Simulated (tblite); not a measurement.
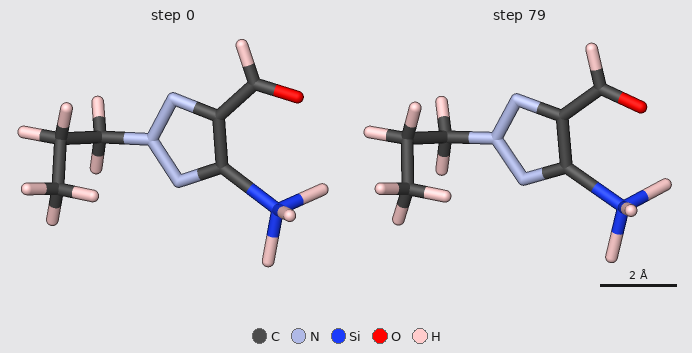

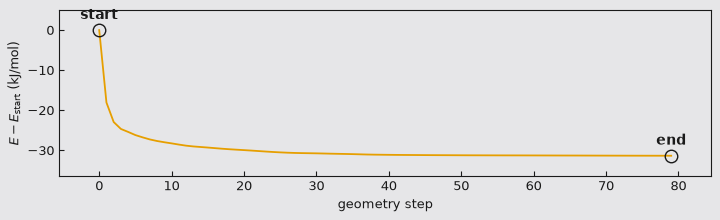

First and last geometry of a relaxation of C₆H₁₁N₃OSi, with the history of the run. A stick model, seen face on.

Theory: GFN2-xTB geometry optimisation, gas phase (tblite). 

Q: Read the history and describe the run.

A: It converged. The O atom moves most after the best rigid fit: 0.28 Å. By element the largest moves are O 0.28 Å, H 0.23 Å, C 0.12 Å, Si 0.09 Å, N 0.08 Å. Some distances before and after: N–N 1.358 → 1.301 Å, H–Si 1.497 → 1.460 Å, C–O 1.238 → 1.211 Å, C–N 1.457 → 1.434 Å. Bond angles that change, for instance: C–C–N 120.0° → 127.4°, C–C–C 130.8° → 124.2°, C–Si–H 112.0° → 106.0°. The energy falls by 31.3 kJ/mol in 79 geometry steps. The run took 0.61 s on 1 thread of Arm Neoverse V2 (shared host).

```tsv
step	E − E(0), kJ/mol
0	0.00
1	-18.07
2	-22.94
3	-24.66
4	-25.40
5	-26.19
6	-26.76
7	-27.28
8	-27.67
9	-27.98
10	-28.26
14	-29.16
17	-29.59
21	-30.05
25	-30.50
28	-30.68
32	-30.83
35	-30.94
39	-31.09
43	-31.16
46	-31.19
50	-31.22
54	-31.25
57	-31.26
61	-31.27
64	-31.29
68	-31.30
72	-31.32
75	-31.33
79	-31.34
```
